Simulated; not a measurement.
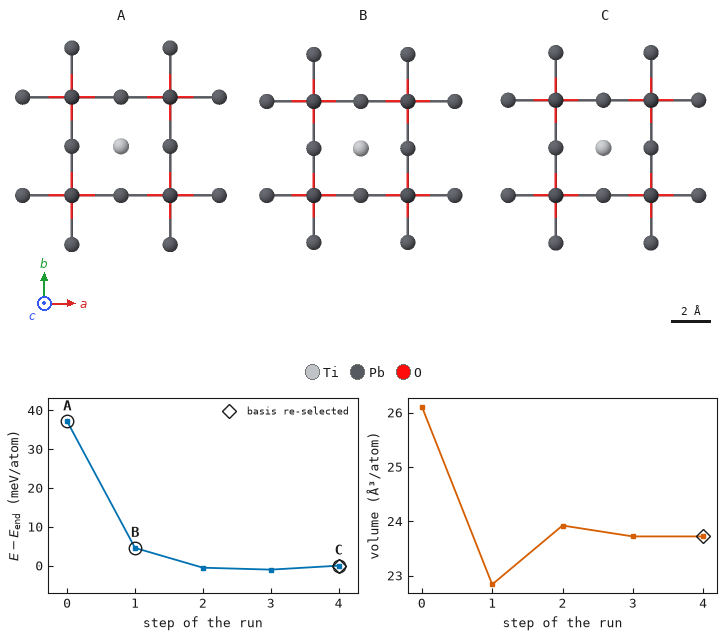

Frames of a relaxation of crystalline TiPb3O (a generated structure, set up in Pm-3m) (coarse preliminary run), marked on the history of the run. A ball-and-stick model of the cell of the calculation, seen along the c axis.

All numbers below come from DFT PBE, scalar-relativistic, plane waves, PAW. Set-up: plane-wave cutoff 420 eV; k-point mesh 4 × 4 × 4; occupations gaussian; smearing width 0.1 eV; collinear spin; cell and atoms relaxed; force threshold 0.04 eV/Å; at most 70 steps.

Question: What happens along the run?

Answer: No atom moves by more than 0.005 Å relative to the cell. Cell: a = b = c 5.073 → 4.913 Å (−3.1 %). Volume −9.2 %. Among the contacts that change: O–Pb 2.536 → 2.457 Å. The space group stays Pm-3m (No. 221). After 3 accepted moves (4 points after the start) the energy has fallen by 37.1 meV per atom. All forces vanish by symmetry, so only the cell relaxes. The pressure goes from −4.20 to −0.11 GPa. At 1 point the geometry stayed and the basis and grid were re-selected for the new cell (energy shift of 1.0 meV per atom at most each time). The run may lie on a higher electronic state than the lowest, so the end point isn't shown to be the ground-state structure. Energy changes below include the shifts from bases selected anew. From step 0 to 1: volume −12.5 %, energy −32.5 meV per atom. From step 1 to 4: volume +3.9 %, energy −4.6 meV per atom.

The PBE cell relaxation behind this (5 atoms in its input) took 74 s of wall time on one thread of Intel Xeon Platinum 8488C (Sapphire Rapids), with a peak memory of 0.64 GiB. Launch command: `dft run input.yaml --threads 1 --pin off --max-ram 2560MiB --backend cpu --events-out ev --progress --plain --runs-dir out`. The host was shared with other jobs. The program was a development build.
